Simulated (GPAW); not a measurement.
**Work function of CrSi2As4 monolayer at several levels**

Aim: the work function of both faces of CrSi2As4 monolayer, and its spread over functionals and bases.

Main program and level: GPAW 26.7.0; GPAW, PAW setups; layer in a repeated cell with vacuum, relaxation of atoms and in-plane cell, in the first sound run; inputs show where later runs differ.

**1. The starting structure**

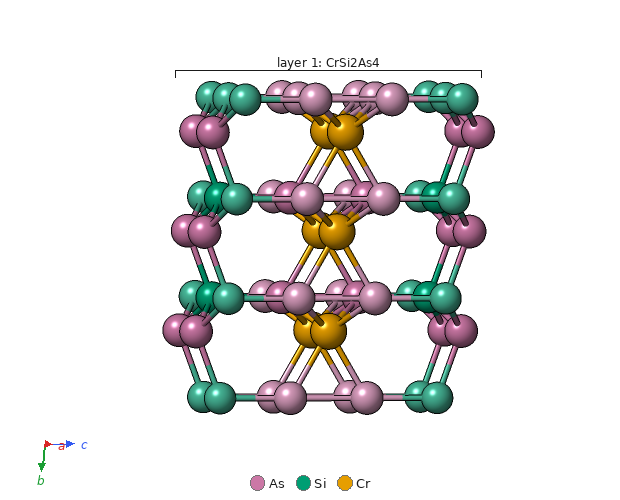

The starting structure, seen from the side, with the c axis across the page (arsenic pink, silicon teal, chromium orange). 1×2×1 cells are drawn. Some periodic images of atoms are drawn too.

The cell holds 7 atoms: 4 As, 2 Si and 1 Cr. Its edges and angles: a = 3.630 Å, b = 3.630 Å, c = 26.408 Å, α = 90.0°, β = 90.0°, γ = 120.0°. Vacuum lies along c.

Coordinates:

```cif
data_structure
_symmetry_space_group_name_H-M 'P 1'
_symmetry_Int_Tables_number 1
_cell_length_a 3.6300
_cell_length_b 3.6300
_cell_length_c 26.4079
_cell_angle_alpha 90.000
_cell_angle_beta 90.000
_cell_angle_gamma 120.000
_cell_volume 301.35
loop_
_atom_site_label
_atom_site_type_symbol
_atom_site_fract_x
_atom_site_fract_y
_atom_site_fract_z
_atom_site_occupancy
As1 As 0.00000 0.00000 0.34081 1
Si2 Si 0.33333 0.66667 0.36966 1
As3 As 0.33333 0.66667 0.45411 1
Cr4 Cr 0.00000 0.00000 0.50000 1
As5 As 0.33333 0.66667 0.54590 1
Si6 Si 0.33333 0.66667 0.63034 1
As7 As 0.00000 0.00000 0.65919 1
```

**2. Relaxing the atoms**

Forces are removed first; all later runs use this geometry.

The input, run.py:

```python
import json
import numpy as np
from ase import Atoms
from ase.filters import FrechetCellFilter
from ase.optimize import BFGS
from gpaw import GPAW, PW

slab = Atoms(
    ['As', 'Si', 'As', 'Cr', 'As', 'Si', 'As'],
    positions=[
        [0.00000, 0.00000, 9.00000],
        [-0.00000, 2.09578, 9.76197],
        [-0.00000, 2.09578, 11.99197],
        [0.00000, 0.00000, 13.20397],
        [-0.00000, 2.09578, 14.41597],
        [-0.00000, 2.09578, 16.64597],
        [0.00000, 0.00000, 17.40794]],
    cell=[[3.63, 0.0, 0.0], [-1.815, 3.14367, 0.0], [0.0, 0.0, 26.4079]],
    pbc=[True, True, True])

slab.calc = GPAW(mode=PW(600), xc='PBE', kpts={'size': (9, 9, 1), 'gamma': True},
                 occupations={'name': 'fermi-dirac', 'width': 0.05}, nbands='200%',
                 convergence={'density': 1e-05}, maxiter=200,
                 symmetry={'tolerance': 1e-3}, txt='slab.txt')
result = {}
# The in-plane cell is free; stress needs a cell that repeats along all three vectors
path = []
opt = BFGS(FrechetCellFilter(slab, mask=[1, 1, 0, 0, 0, 1]), maxstep=0.2)
opt.attach(lambda: path.append((slab.get_potential_energy(), slab.positions.tolist(), slab.get_forces().tolist())))
result['relaxed'] = bool(opt.run(fmax=0.02, steps=45))
result['path'] = path
result['cell'] = slab.cell.tolist()
print('in-plane lattice', slab.cell.cellpar().round(4)[[0, 1, 5]])
energy = slab.get_potential_energy()
fermi = slab.calc.get_fermi_level()
v = slab.calc.get_electrostatic_potential().mean((0, 1)) - fermi
n = slab.calc.get_pseudo_density().mean((0, 1))
L = slab.cell[2, 2]
z = np.arange(len(v)) * L / len(v)
low, high = slab.positions[:, 2].min(), slab.positions[:, 2].max()
below, above = np.interp([low - 6.8, high + 6.8], z, v)
slopes = [np.interp(x, z, np.gradient(v, z)) for x in (low - 6.8, high + 6.8)]
eps = np.array([[slab.calc.get_eigenvalues(k, s) for k in range(len(slab.calc.get_ibz_k_points()))]
                for s in range(slab.calc.get_number_of_spins())]) - fermi
top, bottom = eps[eps < 0].max(), eps[eps > 0].min()
dipole = slab.get_dipole_moment()[2]
print(f'energy {energy:.4f} eV, Fermi level {fermi:.4f} eV, dipole {dipole:.5f} e A')
print(f'potential 6.8 A off the faces, from the Fermi level: lower {below:.4f} eV, upper {above:.4f} eV')
print(f'slope of the potential there: lower {slopes[0]:.5f}, upper {slopes[1]:.5f} eV/A')
print(f'nearest levels on the mesh: {top:.4f} and {bottom:.4f} eV')
print('magnetic moment', round(slab.get_magnetic_moment(), 3))
result.update(energy=energy, fermi=fermi, dipole=dipole, below=below, above=above, slopes=slopes, edges=[top, bottom],
              z=z.tolist(), v=v.tolist(), n=n.tolist(), positions=slab.positions.tolist(),
              forces=slab.get_forces(apply_constraint=False).tolist(), moments=slab.get_magnetic_moments().tolist())
json.dump(result, open('result.json', 'w'))
```

Run with:

```bash
> OMP_NUM_THREADS=1 OPENBLAS_NUM_THREADS=1 python run.py
```

Output:

```text
Step          Energy          fmax
BFGS:    0      -36.752096        3.358868
BFGS:    1      -37.120065        2.947854
BFGS:    2      -37.890577        2.509050
BFGS:    3      -38.140741        2.473830
BFGS:    4      -38.526508        1.585288
BFGS:    5      -38.711049        0.977404
BFGS:    6      -38.835180        0.865430
BFGS:    7      -38.883570        0.581637
BFGS:    8      -38.918200        0.507477
BFGS:    9      -38.949023        0.444367
BFGS:   10      -38.969841        0.490892
BFGS:   11      -38.987989        0.580808
BFGS:   12      -39.010674        0.445527
BFGS:   13      -39.022918        0.165561
BFGS:   14      -39.025573        0.049748
BFGS:   15      -39.025871        0.003869
in-plane lattice [  3.5714   3.5714 120.    ]
energy -39.0247 eV, Fermi level 0.5652 eV, dipole 0.00080 e A
potential 6.8 A off the faces, from the Fermi level: lower 4.7551 eV, upper 4.7536 eV
slope of the potential there: lower 0.00046, upper 0.00053 eV/A
nearest levels on the mesh: -0.1713 and 0.1433 eV
magnetic moment 0.0
```

Wall time 27 min (1 thread of Arm Neoverse V2, shared host); peak memory 0.61 GiB.

This run has no spin polarisation, although Cr can carry a moment.

This step gave:

- dipole along the normal: 7.99e-4 e·Å
- levels nearest the Fermi level on the mesh: -0.1713, 0.1433 eV from the Fermi level

The electrostatic potential energy of an electron (without an applied field's), less the Fermi level, planar mean oscillates, so the rows of the table below give means over windows of 1.76 Å about each position, cut where the curve ends. Its maxima inside the range that stand out by 2 % of the span (Å: eV): 8.9: -9.51, 10.7: 1.74, 12.5: -5.21, 13.9: -5.21, 15.8: 1.74, 17.5: -9.51. Its minima: 8.3: -15.0, 9.3: -11.8, 11.8: -13.7, 13.2: -11.3, 14.6: -13.7, 17.1: -11.8, 18.1: -15.0.

Table of electrostatic potential energy of an electron (without an applied field's), less the Fermi level, planar mean by z; means over each step:

```
z (Å)  electrostatic potential energy of an electron (without an applied field's), less the Fermi level, planar mean (eV)
 0.88                                                                                                                4.75
 2.64                                                                                                                4.76
 4.40                                                                                                                4.75
 6.16                                                                                                                4.48
 7.92                                                                                                               -6.76
 9.68                                                                                                               -6.35
11.44                                                                                                               -6.06
13.20                                                                                                               -7.58
14.96                                                                                                               -6.10
16.72                                                                                                               -6.30
18.48                                                                                                               -6.83
20.24                                                                                                                4.47
22.00                                                                                                                4.75
23.76                                                                                                                4.75
25.52                                                                                                                4.75
```

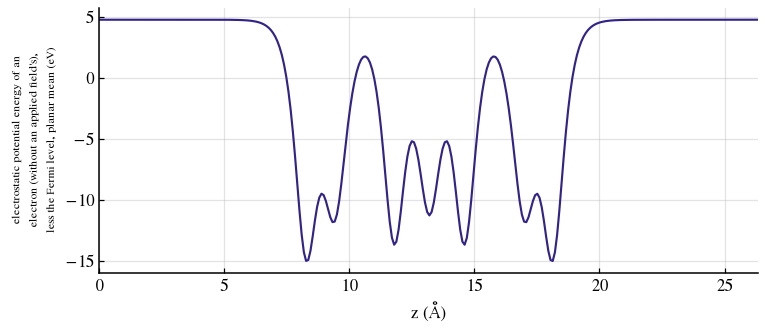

Electrostatic potential energy of an electron (without an applied field's), less the Fermi level, planar mean against z.

The pseudo valence density, planar mean oscillates, so the rows of the table below give means over windows of 2.5 Å about each position, cut where the curve ends. Its maxima inside the range that stand out by 2 % of the span (Å: e/Å³): 7.9: 0.261, 8.8: 0.407, 11.4: 0.250, 12.3: 0.371, 13.2: 0.466, 14.1: 0.371, 15.0: 0.250, 17.6: 0.407, 18.5: 0.261. Its minima: 8.3: 0.188, 10.6: 0.131, 11.8: 0.170, 12.7: 0.361, 13.7: 0.361, 14.6: 0.170, 15.8: 0.131, 18.1: 0.188.

The pseudo valence density, planar mean by z; means over each step:

```
z (Å)  pseudo valence density, planar mean (e/Å³)
  2.5                                      9.1e-7
  5.0                                      9.7e-4
  7.5                                       0.156
 10.0                                       0.213
 12.5                                       0.334
 15.0                                       0.226
 17.5                                       0.258
 20.0                                      0.0427
 22.5                                      4.5e-5
```

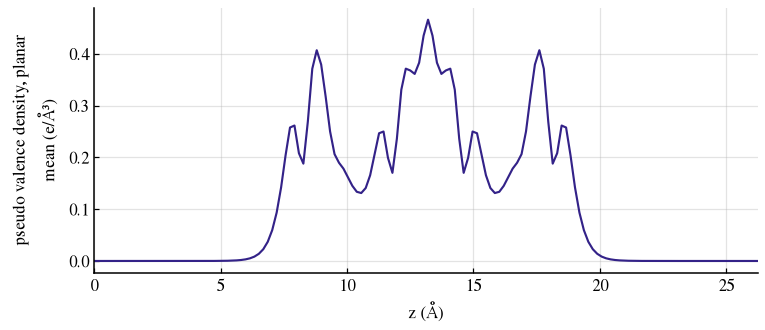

Pseudo valence density, planar mean, plotted against z.

The relaxation lowered the energy of the cell by 2.29 eV (energies extrapolated to zero smearing; the optimiser's log prints free energies). The largest force left on a free atom is 0.0039 eV/Å.

**3. Plane waves, PBE**

With the geometry fixed, the planar mean of the potential gives the vacuum level on each side.

This step: GPAW, PAW setups; slab in vacuum (GPAW 26.7.0).

The cell differs from the one that the last finished run ended in (c 26.408 → 27.866 Å).

run.py, as its differences from that of step 2:

```diff
@@ -3,4 +3,2 @@
 from ase import Atoms
-from ase.filters import FrechetCellFilter
-from ase.optimize import BFGS
 from gpaw import GPAW, PW
@@ -11,24 +9,17 @@
         [0.00000, 0.00000, 9.00000],
-        [-0.00000, 2.09578, 9.76197],
-        [-0.00000, 2.09578, 11.99197],
-        [0.00000, 0.00000, 13.20397],
-        [-0.00000, 2.09578, 14.41597],
-        [-0.00000, 2.09578, 16.64597],
-        [0.00000, 0.00000, 17.40794]],
-    cell=[[3.63, 0.0, 0.0], [-1.815, 3.14367, 0.0], [0.0, 0.0, 26.4079]],
-    pbc=[True, True, True])
+        [0.00000, 2.06194, 10.14505],
+        [-0.00000, 2.06194, 12.53175],
+        [-0.00000, -0.00000, 13.93291],
+        [-0.00000, 2.06194, 15.33408],
+        [-0.00000, 2.06194, 17.72078],
+        [0.00000, 0.00000, 18.86583]],
+    cell=[[3.5714, 0.0, 0.0], [-1.7857, 3.09292, 0.0], [0.0, 0.0, 27.8658]],
+    pbc=[True, True, False])
 
-slab.calc = GPAW(mode=PW(600), xc='PBE', kpts={'size': (9, 9, 1), 'gamma': True},
+slab.calc = GPAW(mode=PW(400), xc='PBE', kpts={'size': (9, 9, 1), 'gamma': True},
                  occupations={'name': 'fermi-dirac', 'width': 0.05}, nbands='200%',
                  convergence={'density': 1e-05}, maxiter=200,
+                 poissonsolver={'dipolelayer': 'xy'},
                  symmetry={'tolerance': 1e-3}, txt='slab.txt')
 result = {}
-# The in-plane cell is free; stress needs a cell that repeats along all three vectors
-path = []
-opt = BFGS(FrechetCellFilter(slab, mask=[1, 1, 0, 0, 0, 1]), maxstep=0.2)
-opt.attach(lambda: path.append((slab.get_potential_energy(), slab.positions.tolist(), slab.get_forces().tolist())))
-result['relaxed'] = bool(opt.run(fmax=0.02, steps=45))
-result['path'] = path
-result['cell'] = slab.cell.tolist()
-print('in-plane lattice', slab.cell.cellpar().round(4)[[0, 1, 5]])
 energy = slab.get_potential_energy()
```

Output:

```text
energy -38.9895 eV, Fermi level 0.2877 eV, dipole 0.00058 e A
potential 6.8 A off the faces, from the Fermi level: lower 4.7583 eV, upper 4.7488 eV
slope of the potential there: lower -0.00005, upper 0.00005 eV/A
nearest levels on the mesh: -0.1713 and 0.1432 eV
magnetic moment 0.0
```

Elapsed: 58 s, on 1 thread; peak memory 0.25 GiB.

This step gave:

| Quantity | Value |
| --- | --- |
| dipole along the normal | 5.79e-4 e·Å |
| levels nearest the Fermi level on the mesh | -0.1713, 0.1432 eV from the Fermi level |
| upper work function | 4.749 eV |
| lower work function | 4.758 eV |

The electrostatic potential energy of an electron (without an applied field's), less the Fermi level, planar mean oscillates, so the rows of the table below give means over windows of 1.75 Å about each position, cut where the curve ends. Its maxima inside the range that stand out by 2 % of the span (Å: eV): 9.6: -9.54, 11.4: 1.75, 13.2: -5.25, 14.7: -5.25, 16.5: 1.75, 18.3: -9.55. Its minima: 9.1: -15.0, 10.1: -11.9, 12.6: -13.6, 13.9: -11.3, 15.3: -13.6, 17.8: -11.9, 18.8: -15.0.

Table of electrostatic potential energy of an electron (without an applied field's), less the Fermi level, planar mean by z; means over each step:

```
z (Å)  electrostatic potential energy of an electron (without an applied field's), less the Fermi level, planar mean (eV)
 0.88                                                                                                                4.76
 2.62                                                                                                                4.76
 4.38                                                                                                                4.76
 6.12                                                                                                                4.73
 7.88                                                                                                               0.828
 9.62                                                                                                               -11.5
11.38                                                                                                               -1.66
13.12                                                                                                               -9.35
14.88                                                                                                               -9.13
16.62                                                                                                               -1.68
18.38                                                                                                               -11.6
20.12                                                                                                                1.89
21.88                                                                                                                4.73
23.62                                                                                                                4.75
25.38                                                                                                                4.75
27.12                                                                                                                4.75
```

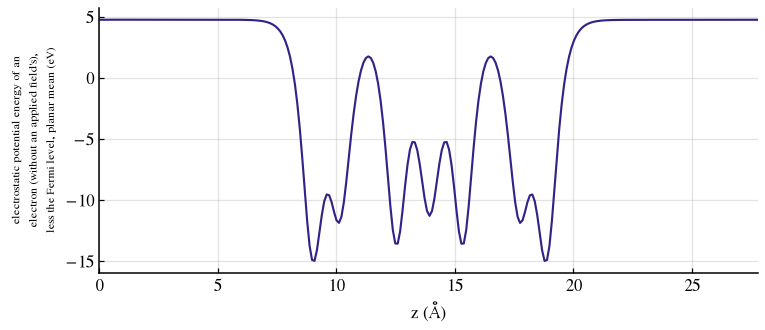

Electrostatic potential energy of an electron (without an applied field's), less the Fermi level, planar mean against z.

The pseudo valence density, planar mean oscillates, so the rows of the table below give means over windows of 2 Å about each position, cut where the curve ends. Its maxima inside the range that stand out by 2 % of the span (Å: e/Å³): 8.7: 0.258, 9.5: 0.406, 12.2: 0.249, 14.0: 0.454, 15.7: 0.249, 18.4: 0.406, 19.2: 0.258. Its minima: 8.9: 0.194, 11.1: 0.132, 12.6: 0.185, 15.3: 0.185, 16.7: 0.132, 19.0: 0.194.

Pseudo valence density, planar mean against z; means over each step:

```
z (Å)  pseudo valence density, planar mean (e/Å³)
    4                                      4.8e-6
    6                                     0.00127
    8                                       0.123
   10                                       0.259
   12                                       0.204
   14                                       0.387
   16                                       0.191
   18                                       0.263
   20                                       0.110
   22                                      8.9e-4
   24                                      3.3e-6
```

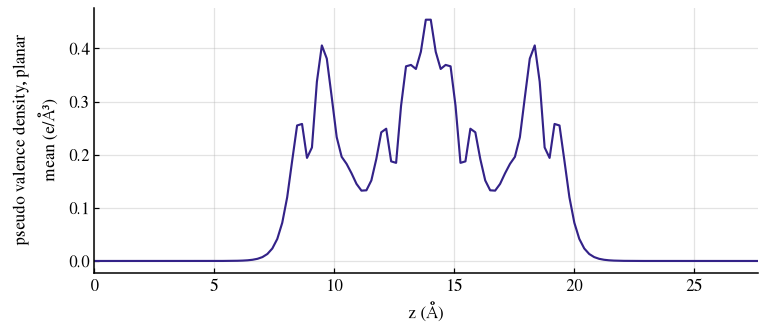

Pseudo valence density, planar mean, plotted against z.

The potential is flat to 5.5e-5 eV/Å where it is read, so the vacuum is wide enough.

(Part 1 of 3 ends here.)

[Logs are printed without paths, hosts, clocks, repeated set-up lines and the standing remarks that a program may print on its own settings, such as how far it seeks lower states.]

[Hosts, paths, dates, database ids (printed as entryN), source tags and the programs' standing remarks are cut or masked in the printed files.]
